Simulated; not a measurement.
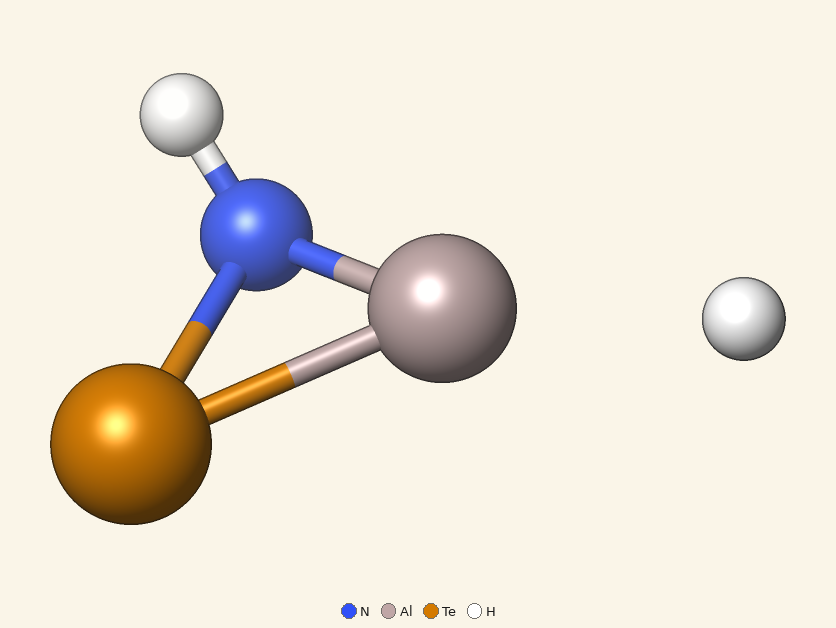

Geometry: moved along internal coordinates away from the minimum. Level of theory: RHF-CCSD(T), frozen core with filled d shells/def2-TZVPP, core potentials on Te.

**Estimate the T1 diagnostic.**

0.020.

The run behind this (5 atoms in its input) took 16 s of wall time on 2 threads (processor not recorded). The program was a development build.
